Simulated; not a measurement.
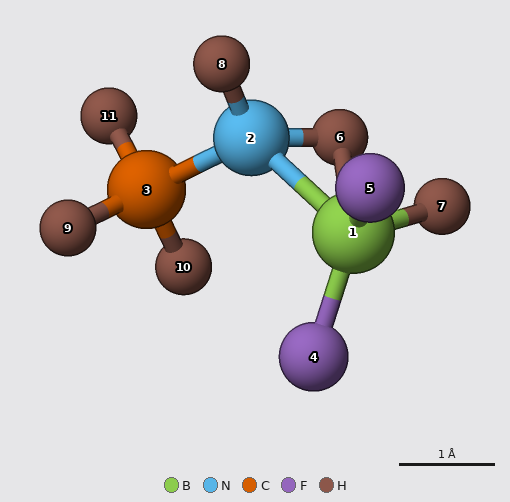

This is the input geometry for a relaxation of CH6BF2N (started from a transition state, displaced along its imaginary mode). The picture is a ball-and-stick view, seen from a free direction.

Level of theory: RKS PBE0-D4/def2-TZVP.

Input file:
```yaml
crystal:
  periodic: [false, false, false]
  atoms:
    - {symbol: B, position_ang: [-0.796482, 1.065501, 0.326985]}
    - {symbol: N, position_ang: [0.533927, 0.196649, -0.120218]}
    - {symbol: C, position_ang: [0.458487, -1.258460, -0.344223]}
    - {symbol: F, position_ang: [-1.910825, 0.250581, 0.281342]}
    - {symbol: F, position_ang: [-0.832337, 2.201056, -0.433151]}
    - {symbol: H, position_ang: [0.549238, 0.548926, 0.818733]}
    - {symbol: H, position_ang: [-0.398619, 1.253229, 1.480576]}
    - {symbol: H, position_ang: [1.088981, 0.662970, -0.847257]}
    - {symbol: H, position_ang: [-0.017998, -1.534620, -1.293340]}
    - {symbol: H, position_ang: [-0.134378, -1.694892, 0.453718]}
    - {symbol: H, position_ang: [1.459806, -1.690841, -0.323266]}
basis:
  gaussian: {orbitals: def2-TZVP}
hamiltonian: {xc: pbe0, dispersion: d4}
relax: {f_tol: 0.005, max_steps: 200}
```

Command:
```bash
dft run in.yaml --threads 4 --pin off --events-out ev --progress --plain --max-ram 9574MiB
```

Where does the relaxation end?

Answer. Over 14 accepted moves (15 points after the start) the energy falls by 27.9 kcal/mol. Largest force component: 3 eV/Å at the start, 0.0021 eV/Å at the end. The line search rejected the trial step at point 14 of the run, counted from 0. The largest moves after the best rigid fit, 0.94 Å, are those of F4 and H7. Largest moves by element: F 0.94 Å, H 0.93 Å, C 0.21 Å, B 0.11 Å, N 0.08 Å. Some distances before and after: B1–H6 1.523 → 2.189 Å, B1–H7 1.235 → 1.216 Å, B1–F5 1.367 → 1.382 Å, N2–H6 1.003 → 1.016 Å. Among the angles between lasting bonds that change: B1–N2–H6 64.8° → 107.4°, H6–N2–H8 119.7° → 106.9°, N2–B1–H7 94.2° → 106.1°. Among other motions, groups turn about B1–N2 by about 60°.

Step by step:

```json
{"step": "0", "E − E(0), kcal/mol": "0.00", "largest force component, eV/Å": "2.9630", "note": ""}
{"step": "1", "E − E(0), kcal/mol": "-11.00", "largest force component, eV/Å": "1.7721", "note": ""}
{"step": "2", "E − E(0), kcal/mol": "-19.42", "largest force component, eV/Å": "1.3227", "note": ""}
{"step": "3", "E − E(0), kcal/mol": "-23.56", "largest force component, eV/Å": "1.3366", "note": ""}
{"step": "4", "E − E(0), kcal/mol": "-25.13", "largest force component, eV/Å": "0.8042", "note": ""}
{"step": "5", "E − E(0), kcal/mol": "-25.76", "largest force component, eV/Å": "0.3397", "note": ""}
{"step": "6", "E − E(0), kcal/mol": "-26.69", "largest force component, eV/Å": "0.1366", "note": ""}
{"step": "7", "E − E(0), kcal/mol": "-26.87", "largest force component, eV/Å": "0.6958", "note": ""}
{"step": "8", "E − E(0), kcal/mol": "-27.40", "largest force component, eV/Å": "0.1390", "note": ""}
{"step": "9", "E − E(0), kcal/mol": "-27.69", "largest force component, eV/Å": "0.1068", "note": ""}
{"step": "10", "E − E(0), kcal/mol": "-27.82", "largest force component, eV/Å": "0.1701", "note": ""}
{"step": "11", "E − E(0), kcal/mol": "-27.85", "largest force component, eV/Å": "0.0265", "note": ""}
{"step": "12", "E − E(0), kcal/mol": "-27.86", "largest force component, eV/Å": "0.0269", "note": ""}
{"step": "13", "E − E(0), kcal/mol": "-27.86", "largest force component, eV/Å": "0.0095", "note": ""}
{"step": "14", "E − E(0), kcal/mol": "-27.85", "largest force component, eV/Å": "0.0720", "note": "rejected"}
{"step": "15", "E − E(0), kcal/mol": "-27.86", "largest force component, eV/Å": "0.0021", "note": ""}
```

Final geometry:

```xyz
11

B    -0.8743    0.9881    0.3214
N     0.5285    0.2539   -0.1719
C     0.4786   -1.2136   -0.1385
F    -1.8118    0.5567   -0.5977
F    -0.5823    2.3337    0.2005
H     1.2797    0.6081    0.4129
H    -1.0704    0.6098    1.4607
H     0.7062    0.5886   -1.1167
H    -0.3385   -1.5414   -0.7779
H     0.2672   -1.5284    0.8823
H     1.4169   -1.6553   -0.4753
```

The end point in the same view:

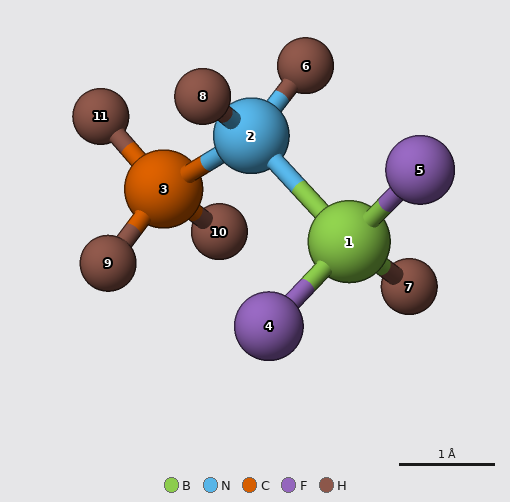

Run time: the PBE0-D4/def2-TZVP run behind this (11 atoms in its input) took 40 s of wall time on 4 threads of Arm Neoverse V1. The host was shared, and the program was a development build.
